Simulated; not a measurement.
**Molecular dynamics of C2H7GaN2 (part 2 of 2)**

C2H7GaN2; RKS r2SCAN-rvv10/def2-SVP. The geometry comes from this level: PBE0-D4/def2-TZVP.

Geometry of the input (Å):
```
N  0.2820  2.3664  1.0473
C  -0.7195  1.6195  1.2950
Ga -0.4750  -0.2567  0.6701
C  0.2553  -0.6026  -1.1482
N  0.7470  -1.9439  -1.4649
H  0.1686  3.3081  1.4346
H  -1.5891  1.9955  1.8584
H  -0.7644  -1.4481  1.6696
H  1.0595  0.1211  -1.3152
H  -0.5097  -0.3263  -1.8827
H  0.0278  -2.6385  -1.3057
H  1.5176  -2.1944  -0.8583
```

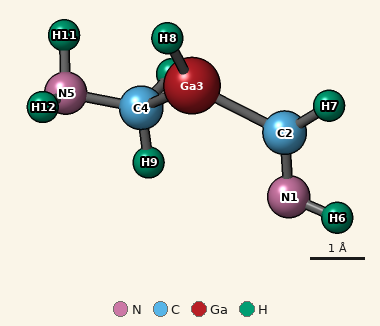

Figure 1. The geometry at step 20 of the log (ball-and-stick view, seen at a tilt; atoms are numbered from 1 in the order of the input).

Trajectory as extended XYZ, continued
```
12
Properties=species:S:1:pos:R:3:forces:R:3 step=9 time_fs=9.0 energy=-57527.33926 temperature=619.6
N     0.2983    2.3684    0.9642   -0.0391  -1.0141   0.0778
C    -0.6667    1.5400    1.2021   -1.3964   2.6955   2.2758
Ga   -0.4832   -0.2752    0.6679   -0.2570  -0.6825   0.9685
C     0.2690   -0.5129   -1.0258   -0.9908  -1.4931  -1.5998
N     0.7302   -1.8709   -1.4317    2.3395   1.3005   0.3776
H     0.2177    3.2007    1.5621   -0.1818   0.2587  -0.2839
H    -1.5232    1.9144    1.9651    1.2560  -0.7920  -1.2144
H    -0.8126   -1.4414    1.6571   -0.0936  -0.0071   0.0816
H     0.9372    0.3330   -1.1992    0.7772  -0.1366  -0.3675
H    -0.5936   -0.2666   -1.6970    0.2646   0.0432   0.0593
H     0.0359   -2.5778   -1.4399   -1.3761  -0.4889   0.0394
H     1.4249   -2.2264   -0.7521   -0.3028   0.3164  -0.4145
12
Properties=species:S:1:pos:R:3:forces:R:3 step=10 time_fs=10.0 energy=-57527.35774 temperature=634.0
N     0.3007    2.3664    0.9553   -0.0129  -1.2733  -0.1558
C    -0.6632    1.5402    1.1976   -1.1232   2.1257   1.9133
Ga   -0.4842   -0.2778    0.6682   -0.2306  -0.4773   1.0031
C     0.2673   -0.5064   -1.0166   -0.6014  -1.5766  -1.5804
N     0.7373   -1.8609   -1.4255   -1.4890   0.6144  -1.5558
H     0.2117    3.1803    1.5564   -0.1601   0.7479   0.0127
H    -1.4977    1.8773    1.9521    0.9013  -0.4332  -0.8630
H    -0.8178   -1.4302    1.6496   -0.1477  -0.1624   0.2068
H     0.9422    0.3277   -1.1992    0.7804   0.0241  -0.3364
H    -0.5933   -0.2561   -1.6717    0.0561   0.0811  -0.1748
H    -0.0253   -2.5777   -1.4564    0.6271   1.0763   0.1454
H     1.3866   -2.1971   -0.7766    1.4000  -0.7466   1.3851
12
Properties=species:S:1:pos:R:3:forces:R:3 step=11 time_fs=11.0 energy=-57527.18380 temperature=517.6
N     0.3031    2.3635    0.9463    0.0238  -1.2572  -0.2509
C    -0.6606    1.5421    1.1947   -0.5403   1.3350   1.2172
Ga   -0.4853   -0.2804    0.6686   -0.2022  -0.2550   1.0435
C     0.2650   -0.5012   -1.0086   -0.0219  -1.4725  -1.5610
N     0.7434   -1.8505   -1.4203   -4.3098   0.5829  -3.3071
H     0.2043    3.1670    1.5507   -0.1122   1.0132   0.1665
H    -1.4635    1.8360    1.9308    0.2004   0.0656  -0.1814
H    -0.8245   -1.4205    1.6442   -0.1948  -0.3001   0.3132
H     0.9546    0.3227   -1.2023    0.6148   0.0245  -0.2514
H    -0.5925   -0.2448   -1.6481   -0.1644   0.1238  -0.4223
H    -0.0805   -2.5673   -1.4715    1.9511   1.8104   0.2972
H     1.3617   -2.1750   -0.7878    2.7553  -1.6705   2.9365
12
Properties=species:S:1:pos:R:3:forces:R:3 step=12 time_fs=12.0 energy=-57527.12532 temperature=470.3
N     0.3055    2.3598    0.9372    0.0303  -0.8697  -0.1091
C    -0.6584    1.5450    1.1928    0.3577   0.4341   0.2065
Ga   -0.4864   -0.2831    0.6692   -0.1855  -0.0567   1.0996
C     0.2627   -0.4972   -1.0019    0.5993  -1.1853  -1.5857
N     0.7465   -1.8397   -1.4174   -4.4535   0.1302  -3.0889
H     0.1957    3.1633    1.5467   -0.0185   0.9269   0.0753
H    -1.4274    1.7953    1.9077   -0.8283   0.6403   0.8182
H    -0.8331   -1.4136    1.6417   -0.2250  -0.3940   0.3786
H     0.9729    0.3179   -1.2079    0.3181  -0.0914  -0.1227
H    -0.5932   -0.2323   -1.6285   -0.3107   0.1500  -0.6105
H    -0.1171   -2.5396   -1.4838    2.5439   1.8673   0.4167
H     1.3632   -2.1689   -0.7710    2.1721  -1.5516   2.5220
12
Properties=species:S:1:pos:R:3:forces:R:3 step=13 time_fs=13.0 energy=-57527.16886 temperature=497.2
N     0.3079    2.3554    0.9280    0.0008  -0.2101   0.2097
C    -0.6559    1.5483    1.1910    1.2037  -0.3595  -0.7570
Ga   -0.4876   -0.2858    0.6699   -0.1895   0.0794   1.1785
C     0.2609   -0.4941   -0.9964    1.0978  -0.7826  -1.6840
N     0.7466   -1.8288   -1.4166   -2.6268  -0.6714  -1.3522
H     0.1870    3.1686    1.5434    0.1157   0.5623  -0.2070
H    -1.3992    1.7608    1.8925   -1.8032   1.1127   1.7801
H    -0.8438   -1.4106    1.6429   -0.2317  -0.4232   0.3867
H     0.9943    0.3122   -1.2146   -0.0251  -0.2286   0.0240
H    -0.5969   -0.2184   -1.6148   -0.3075   0.1338  -0.6790
H    -0.1293   -2.4940   -1.4922    2.4872   1.4302   0.4640
H     1.3854   -2.1776   -0.7300    0.2786  -0.6432   0.6363
12
Properties=species:S:1:pos:R:3:forces:R:3 step=14 time_fs=14.0 energy=-57527.17237 temperature=501.7
N     0.3104    2.3509    0.9189   -0.0280   0.5115   0.5439
C    -0.6525    1.5513    1.1886    1.2990  -0.8287  -0.9920
Ga   -0.4888   -0.2885    0.6708   -0.2158   0.1326   1.2812
C     0.2600   -0.4917   -0.9923    1.3813  -0.3556  -1.8503
N     0.7449   -1.8184   -1.4167   -0.4111  -0.9236   0.2461
H     0.1794    3.1792    1.5382    0.2591   0.1158  -0.5280
H    -1.3883    1.7369    1.8943   -2.0283   1.2851   2.0292
H    -0.8567   -1.4115    1.6477   -0.2135  -0.3805   0.3336
H     1.0155    0.3043   -1.2211   -0.3267  -0.3007   0.1592
H    -0.6035   -0.2032   -1.6076   -0.1403   0.0630  -0.6146
H    -0.1177   -2.4346   -1.4960    1.6973   0.4999   0.4088
H     1.4104   -2.1925   -0.6828   -1.2731   0.1811  -1.0171
12
Properties=species:S:1:pos:R:3:forces:R:3 step=15 time_fs=15.0 energy=-57527.12469 temperature=462.8
N     0.3128    2.3468    0.9102   -0.0270   1.1059   0.7614
C    -0.6480    1.5537    1.1855    0.4511  -0.9675  -0.2717
Ga   -0.4900   -0.2911    0.6719   -0.2614   0.1095   1.3993
C     0.2602   -0.4895   -0.9896    1.4401   0.0262  -2.0272
N     0.7429   -1.8086   -1.4167    1.9449  -0.2934   1.2325
H     0.1743    3.1910    1.5278    0.3768  -0.2411  -0.7570
H    -1.3968    1.7253    1.9155   -1.3033   1.1665   1.3350
H    -0.8717   -1.4162    1.6558   -0.1734  -0.2761   0.2295
H     1.0335    0.2935   -1.2261   -0.5225  -0.2620   0.2596
H    -0.6115   -0.1874   -1.6062    0.1328  -0.0479  -0.4585
H    -0.0898   -2.3705   -1.4960   -0.0090  -0.9734   0.2219
H     1.4232   -2.2056   -0.6454   -2.0491   0.6532  -1.9249
12
Properties=species:S:1:pos:R:3:forces:R:3 step=16 time_fs=16.0 energy=-57527.00813 temperature=381.6
N     0.3152    2.3434    0.9020   -0.0101   1.4441   0.8092
C    -0.6432    1.5552    1.1821   -0.7049  -0.9237   0.8343
Ga   -0.4912   -0.2938    0.6732   -0.3194   0.0366   1.5165
C     0.2616   -0.4873   -0.9886    1.3058   0.3206  -2.1294
N     0.7422   -1.7990   -1.4158    4.1962   0.7671   1.6936
H     0.1727    3.2004    1.5102    0.4444  -0.4156  -0.8290
H    -1.4178    1.7248    1.9495   -0.2246   0.9354   0.2506
H    -0.8884   -1.4234    1.6660   -0.1179  -0.1344   0.0939
H     1.0465    0.2802   -1.2286   -0.5753  -0.1039   0.3114
H    -0.6182   -0.1720   -1.6092    0.4203  -0.1674  -0.2765
H    -0.0620   -2.3156   -1.4939   -2.1990  -2.5991  -0.0568
H     1.4163   -2.2125   -0.6264   -2.2156   0.8403  -2.2178
12
Properties=species:S:1:pos:R:3:forces:R:3 step=17 time_fs=17.0 energy=-57526.98573 temperature=371.2
N     0.3176    2.3410    0.8943   -0.0080   1.4509   0.6847
C    -0.6389    1.5561    1.1794   -1.5596  -0.7850   1.7469
Ga   -0.4925   -0.2964    0.6746   -0.3782  -0.0546   1.6120
C     0.2640   -0.4849   -0.9893    1.0163   0.5001  -2.0917
N     0.7444   -1.7889   -1.4138    4.6112   1.0150   1.4884
H     0.1754    3.2059    1.4847    0.4502  -0.3697  -0.7269
H    -1.4409    1.7333    1.9860    0.6390   0.7154  -0.6588
H    -0.9061   -1.4320    1.6772   -0.0552   0.0159  -0.0507
H     1.0541    0.2660   -1.2281   -0.4754   0.1566   0.3122
H    -0.6209   -0.1583   -1.6149    0.6428  -0.2625  -0.1250
H    -0.0553   -2.2856   -1.4923   -3.0118  -3.1593  -0.2350
H     1.3883   -2.2114   -0.6287   -1.8713   0.7773  -1.9561
12
Properties=species:S:1:pos:R:3:forces:R:3 step=18 time_fs=18.0 energy=-57527.14381 temperature=477.4
N     0.3200    2.3396    0.8871   -0.0365   1.1077   0.4101
C    -0.6358    1.5563    1.1780   -1.9557  -0.5612   2.3006
Ga   -0.4938   -0.2991    0.6764   -0.4263  -0.1383   1.6679
C     0.2672   -0.4820   -0.9917    0.6305   0.5491  -1.9014
N     0.7498   -1.7781   -1.4107    2.1580   0.0558   0.3456
H     0.1825    3.2078    1.4522    0.3935  -0.1022  -0.4670
H    -1.4580    1.7487    2.0162    1.1424   0.5346  -1.2293
H    -0.9245   -1.4404    1.6879    0.0068   0.1501  -0.1844
H     1.0570    0.2532   -1.2246   -0.2489   0.4760   0.2722
H    -0.6174   -0.1470   -1.6218    0.7509  -0.3101  -0.0386
H    -0.0774   -2.2858   -1.4929   -1.4598  -2.1223  -0.1913
H     1.3423   -2.2028   -0.6496   -0.9548   0.3609  -0.9844
12
Properties=species:S:1:pos:R:3:forces:R:3 step=19 time_fs=19.0 energy=-57527.19435 temperature=512.6
N     0.3224    2.3390    0.8802   -0.0956   0.4838   0.0439
C    -0.6344    1.5560    1.1786   -1.9717  -0.2530   2.5486
Ga   -0.4952   -0.3017    0.6783   -0.4576  -0.1978   1.6736
C     0.2709   -0.4787   -0.9957    0.2565   0.4916  -1.5914
N     0.7567   -1.7672   -1.4074   -1.3989  -0.7721  -1.7225
H     0.1933    3.2088    1.4151    0.2881   0.3235  -0.1110
H    -1.4641    1.7692    2.0346    1.3470   0.3862  -1.5079
H    -0.9428   -1.4474    1.6968    0.0623   0.2523  -0.2922
H     1.0576    0.2449   -1.2186    0.0303   0.7746   0.2156
H    -0.6068   -0.1387   -1.6291    0.7210  -0.3001  -0.0359
H    -0.1134   -2.3063   -1.4954    0.6793  -0.6275  -0.0762
H     1.2871   -2.1908   -0.6800    0.5393  -0.5615   0.8555
12
Properties=species:S:1:pos:R:3:forces:R:3 step=20 time_fs=20.0 energy=-57527.05518 temperature=424.4
N     0.3247    2.3387    0.8733   -0.1810  -0.2201  -0.2992
C    -0.6345    1.5556    1.1811   -1.7086   0.1156   2.5587
Ga   -0.4967   -0.3044    0.6805   -0.4730  -0.2187   1.6245
C     0.2748   -0.4751   -1.0009    0.0265   0.4228  -1.1997
N     0.7626   -1.7568   -1.4053   -4.0536  -0.9254  -3.8903
H     0.2068    3.2129    1.3770    0.1648   0.7325   0.2184
H    -1.4573    1.7934    2.0386    1.3179   0.2658  -1.5524
H    -0.9605   -1.4519    1.7029    0.1088   0.3129  -0.3650
H     1.0585    0.2441   -1.2104    0.2491   0.9494   0.1747
H    -0.5892   -0.1332   -1.6367    0.5488  -0.2312  -0.1247
H    -0.1430   -2.3329   -1.4986    2.0161   0.4587  -0.0234
H     1.2370   -2.1841   -0.7022    1.9843  -1.6623   2.8784
12
Properties=species:S:1:pos:R:3:forces:R:3 step=21 time_fs=21.0 energy=-57527.05027 temperature=425.9
N     0.3269    2.3382    0.8663   -0.2856  -0.7150  -0.4845
C    -0.6360    1.5552    1.1858   -1.2144   0.4903   2.3400
Ga   -0.4982   -0.3072    0.6829   -0.4783  -0.1858   1.5189
C     0.2788   -0.4710   -1.0070    0.0185   0.4663  -0.7540
N     0.7657   -1.7471   -1.4058   -4.4680  -1.5702  -4.1950
H     0.2220    3.2239    1.3410    0.0587   0.8735   0.3802
H    -1.4379    1.8202    2.0277    1.0622   0.1868  -1.3637
H    -0.9771   -1.4535    1.7056    0.1450   0.3266  -0.3989
H     1.0618    0.2523   -1.2006    0.3082   0.9174   0.1726
H    -0.5664   -0.1300   -1.6455    0.2567  -0.1097  -0.2948
H    -0.1534   -2.3551   -1.5020    2.4776   1.0568  -0.0477
H     1.2059   -2.1933   -0.6969    2.1195  -1.7370   3.1271
12
Properties=species:S:1:pos:R:3:forces:R:3 step=22 time_fs=22.0 energy=-57527.26121 temperature=573.6
N     0.3289    2.3373    0.8588   -0.3884  -0.8194  -0.4625
C    -0.6385    1.5552    1.1923   -0.4763   0.7873   1.8392
Ga   -0.4998   -0.3099    0.6855   -0.4783  -0.0920   1.3614
C     0.2828   -0.4666   -1.0138    0.1996   0.6614  -0.3022
N     0.7658   -1.7384   -1.4093   -3.0019  -3.0862  -2.3669
H     0.2377    3.2434    1.3085   -0.0183   0.6053   0.3252
H    -1.4083    1.8488    2.0038    0.5376   0.1896  -0.8910
H    -0.9924   -1.4520    1.7044    0.1692   0.2929  -0.3941
H     1.0681    0.2694   -1.1891    0.1880   0.6712   0.2033
H    -0.5410   -0.1278   -1.6571   -0.0870   0.0392  -0.5006
H    -0.1400   -2.3672   -1.5059    2.3011   1.2651  -0.1287
H     1.1951   -2.2192   -0.6617    1.0547  -0.5143   1.3169
12
Properties=species:S:1:pos:R:3:forces:R:3 step=23 time_fs=23.0 energy=-57527.40023 temperature=678.4
N     0.3307    2.3358    0.8511   -0.4575  -0.6146  -0.3124
C    -0.6413    1.5559    1.2003    0.5221   0.9121   1.0080
Ga   -0.5015   -0.3127    0.6883   -0.4746   0.0556   1.1634
C     0.2869   -0.4617   -1.0208    0.4288   0.9293   0.0641
N     0.7638   -1.7319   -1.4144   -1.0453  -4.1952  -0.2996
H     0.2533    3.2687    1.2792   -0.0825   0.0425   0.1412
H    -1.3735    1.8792    1.9713   -0.2844   0.3321  -0.0993
H    -1.0061   -1.4476    1.6995    0.1781   0.2163  -0.3523
H     1.0761    0.2929   -1.1756   -0.0399   0.2907   0.2363
H    -0.5165   -0.1252   -1.6736   -0.3669   0.1685  -0.6548
H    -0.1045   -2.3672   -1.5110    1.5684   1.0706  -0.2610
H     1.1944   -2.2501   -0.6137    0.0535   0.7921  -0.6336
12
Properties=species:S:1:pos:R:3:forces:R:3 step=24 time_fs=24.0 energy=-57527.35732 temperature=650.7
N     0.3321    2.3339    0.8431   -0.4705  -0.3328  -0.1546
C    -0.6438    1.5573    1.2091    1.6326   0.8408  -0.0118
Ga   -0.5033   -0.3155    0.6912   -0.4675   0.2417   0.9381
C     0.2914   -0.4560   -1.0278    0.5243   1.1603   0.2457
N     0.7610   -1.7282   -1.4197    1.0070  -4.0854   1.1323
H     0.2681    3.2944    1.2511   -0.1507  -0.5555  -0.0423
H    -1.3414    1.9129    1.9378   -1.2609   0.6135   0.8589
H    -1.0181   -1.4412    1.6912    0.1688   0.1050  -0.2764
H     1.0838    0.3192   -1.1599   -0.2672  -0.1089   0.2398
H    -0.4955   -0.1211   -1.6963   -0.4688   0.2310  -0.6598
H    -0.0540   -2.3569   -1.5186    0.2000   0.3397  -0.4683
H     1.1941   -2.2733   -0.5719   -0.4472   1.5506  -1.8015
12
Properties=species:S:1:pos:R:3:forces:R:3 step=25 time_fs=25.0 energy=-57527.21456 temperature=550.9
N     0.3332    2.3317    0.8350   -0.4231  -0.1566  -0.0608
C    -0.6449    1.5594    1.2179    2.3910   0.7629  -0.7376
Ga   -0.5051   -0.3182    0.6943   -0.4555   0.4483   0.6953
C     0.2963   -0.4493   -1.0346    0.3735   1.2772   0.2058
N     0.7590   -1.7274   -1.4242    3.1613  -2.8355   2.0438
H     0.2815    3.3148    1.2226   -0.2219  -0.9819  -0.1499
H    -1.3214    1.9524    1.9125   -1.9368   0.8292   1.5028
H    -1.0285   -1.4338    1.6802    0.1406  -0.0309  -0.1718
H     1.0889    0.3445   -1.1419   -0.4081  -0.4337   0.1995
H    -0.4790   -0.1147   -1.7254   -0.3568   0.2107  -0.4715
H    -0.0015   -2.3434   -1.5308   -1.6814  -0.9109  -0.7687
H     1.1896   -2.2818   -0.5472   -0.5828   1.8213  -2.2869
12
Properties=species:S:1:pos:R:3:forces:R:3 step=26 time_fs=26.0 energy=-57527.16656 temperature=522.9
N     0.3340    2.3294    0.8268   -0.3300  -0.1656  -0.0472
C    -0.6441    1.5621    1.2262    2.3313   1.0037  -0.7054
Ga   -0.5069   -0.3209    0.6975   -0.4378   0.6580   0.4450
C     0.3016   -0.4417   -1.0412   -0.0120   1.2435   0.0037
N     0.7591   -1.7285   -1.4273    4.5676  -1.4042   2.4729
H     0.2928    3.3258    1.1927   -0.2841  -1.1389  -0.1646
H    -1.3199    2.0000    1.9016   -1.8484   0.6465   1.3768
H    -1.0376   -1.4266    1.6675    0.0968  -0.1790  -0.0491
H     1.0901    0.3656   -1.1219   -0.4183  -0.6289   0.1210
H    -0.4658   -0.1062   -1.7590   -0.1010   0.1338  -0.1361
H     0.0349   -2.3386   -1.5503   -3.0747  -1.9040  -1.0495
H     1.1795   -2.2728   -0.5444   -0.4893   1.7350  -2.2674
12
Properties=species:S:1:pos:R:3:forces:R:3 step=27 time_fs=27.0 energy=-57527.34737 temperature=651.9
N     0.3346    2.3270    0.8186   -0.2236  -0.3887  -0.1018
C    -0.6414    1.5656    1.2339    1.5897   1.5869  -0.0918
Ga   -0.5089   -0.3235    0.7008   -0.4178   0.8575   0.2025
C     0.3068   -0.4330   -1.0479   -0.5293   1.0470  -0.2490
N     0.7624   -1.7305   -1.4287    3.9273  -1.0061   2.0413
H     0.3013    3.3259    1.1611   -0.3259  -0.9929  -0.0930
H    -1.3360    2.0537    1.9039   -1.1136   0.0390   0.6579
H    -1.0458   -1.4212    1.6544    0.0454  -0.3233   0.0754
H     1.0873    0.3808   -1.1008   -0.2896  -0.6705   0.0217
H    -0.4536   -0.0965   -1.7940    0.1775   0.0469   0.2409
H     0.0419   -2.3520   -1.5798   -2.6647  -1.4755  -1.0100
H     1.1647   -2.2472   -0.5633   -0.1755   1.2797  -1.6941
12
Properties=species:S:1:pos:R:3:forces:R:3 step=28 time_fs=28.0 energy=-57527.53246 temperature=781.5
N     0.3350    2.3244    0.8104   -0.1316  -0.8233  -0.2049
C    -0.6375    1.5704    1.2415    0.7041   2.1772   0.5514
Ga   -0.5108   -0.3260    0.7041   -0.4030   1.0341  -0.0105
C     0.3116   -0.4234   -1.0547   -1.0429   0.6758  -0.4598
N     0.7684   -1.7333   -1.4287    1.6244  -1.1479   0.3846
H     0.3068    3.3166    1.1287   -0.3430  -0.5493   0.0487
H    -1.3629    2.1080    1.9124   -0.2485  -0.6630  -0.1068
H    -1.0535   -1.4188    1.6420   -0.0014  -0.4435   0.1818
H     1.0818    0.3895   -1.0794   -0.0426  -0.5641  -0.0772
H    -0.4397   -0.0864   -1.8267    0.3788  -0.0137   0.5547
H     0.0234   -2.3795   -1.6191   -0.9465  -0.0021  -0.5556
H     1.1482   -2.2093   -0.5984    0.4522   0.3198  -0.3064
12
Properties=species:S:1:pos:R:3:forces:R:3 step=29 time_fs=29.0 energy=-57527.44094 temperature=719.3
N     0.3353    2.3211    0.8020   -0.0530  -1.3832  -0.3261
C    -0.6330    1.5769    1.2495    0.0006   2.4933   0.9292
Ga   -0.5129   -0.3283    0.7074   -0.4018   1.1769  -0.1759
C     0.3156   -0.4134   -1.0620   -1.4336   0.1475  -0.5680
N     0.7755   -1.7369   -1.4285   -0.9483  -0.6245  -2.2693
H     0.3089    3.3019    1.0966   -0.3366   0.1068   0.2229
H    -1.3922    2.1559    1.9200    0.4202  -1.1871  -0.6168
H    -1.0612   -1.4207    1.6313   -0.0302  -0.5193   0.2506
H     1.0758    0.3929   -1.0587    0.2722  -0.3520  -0.1559
H    -0.4221   -0.0763   -1.8541    0.4491  -0.0307   0.7324
H    -0.0042   -2.4072   -1.6638    0.6697   1.2751   0.0574
H     1.1360   -2.1683   -0.6365    1.3917  -1.1028   1.9196
12
Properties=species:S:1:pos:R:3:forces:R:3 step=30 time_fs=30.0 energy=-57527.21449 temperature=567.2
N     0.3356    2.3169    0.7933    0.0360  -1.8301  -0.4112
C    -0.6285    1.5854    1.2584   -0.4880   2.4618   1.0461
Ga   -0.5150   -0.3305    0.7107   -0.4209   1.2822  -0.2863
C     0.3184   -0.4031   -1.0697   -1.6147  -0.4452  -0.5217
N     0.7820   -1.7409   -1.4298   -2.6253   0.1435  -4.2986
H     0.3079    3.2883    1.0666   -0.3102   0.7413   0.3560
H    -1.4175    2.1926    1.9216    0.8379  -1.4671  -0.8566
H    -1.0693   -1.4276    1.6230   -0.0296  -0.5372   0.2685
H     1.0724    0.3929   -1.0395    0.5713  -0.1197  -0.2012
H    -0.4003   -0.0665   -1.8745    0.3715   0.0045   0.7334
H    -0.0254   -2.4226   -1.7079    1.6420   1.9124   0.5981
H     1.1372   -2.1378   -0.6563    2.0300  -2.1465   3.5736
```

Key numbers

```json
{"quantity": "outcome", "value": "finished"}
{"quantity": "mean temperature over the second half", "value": "547 K"}
{"quantity": "trajectory", "value": "30 steps, 30 fs"}
{"quantity": "ensemble", "value": "nvt_nose_hoover"}
{"quantity": "temperature in the input", "value": "1000 K"}
{"quantity": "time step", "value": "1 fs"}
{"quantity": "potential energy (last step)", "value": "−57527.2145 eV"}
{"quantity": "SCF solution under orbital rotations (last step)", "value": "stable"}
{"quantity": "largest force (length of the vector) (last step)", "value": "5.039 eV/Å"}
{"quantity": "dipole moment (last step)", "value": "1.93 D"}
{"quantity": "hardware", "value": "4 threads of Arm Neoverse V2, 23 GiB of memory available, shared host"}
{"quantity": "wall time", "value": "2 min (CPU time 7.8 min)"}
{"quantity": "peak memory", "value": "0.53 GiB"}
```

So short a trajectory is not equilibrated. The mean temperature stays far from the 1000 K of the thermostat over the second half: the run isn't equilibrated.
